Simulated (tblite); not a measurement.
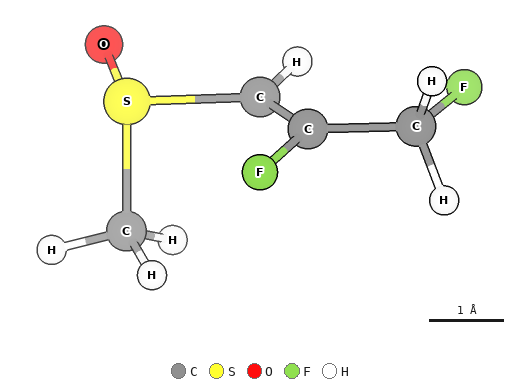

Fig. 1: The input geometry (ball-and-stick view, seen at a tilt).

# Relaxed scan, with input and output: C4H6F2OS

System: C4H6F2OS.
Method: GFN2-xTB relaxed scan under a harmonic restraint, gas phase (tblite 0.8.0).

**The program's output**
```
point  coordinate     E/eV
  0    -45.200     -771.20785
  1    -36.900     -771.02128
  2    -24.000     -770.32962
  3     -9.000     -769.31083
  4     24.000     -770.32975
  5     36.900     -771.01996
  6     45.100     -771.20545
  7     51.100     -771.05596
```

This output came from the following input.

**Input**
```
{"job": {"xc": "GFN2-xTB", "basis": "xTB", "coordinate": [["t", [3, 0, 2, 1], 0.3333333333333333], ["t", [0, 2, 3, 1], 0.3333333333333333], ["t", [2, 3, 0, 1], 0.3333333333333333]], "kind": "drive"}, "charge": 0, "multiplicity": 1}
C     -2.255283    -0.020928    -0.502599
S     -1.501130     0.216101     1.173107
O     -1.942442     1.526015     1.633942
C      0.173912     0.494537     0.495582
C      0.978836    -0.490524     0.147486
F      0.564223    -1.778291     0.210120
C      2.384938    -0.400485    -0.371779
F      2.773500     0.900229    -0.496042
H     -2.036788     0.838903    -1.125657
H     -1.851827    -0.930798    -0.930870
H     -3.327507    -0.114007    -0.363784
H      0.499470     1.520282     0.463837
H      2.459114    -0.868085    -1.361838
H      3.080306    -0.893421     0.319370
```

The first line tells a small driver script what to run in tblite; the rest is the geometry in Å.

Run as:
```bash
OMP_NUM_THREADS=1 python <driver script> task.json out
```

**Summary**

```tsv
quantity	value
outcome	converged
hardware	1 CPU thread, shared host
wall time	4.4 s
peak memory	0.18 GiB
```

Hardware: one thread of Intel Xeon Platinum 8488C. The machine was shared with other jobs.
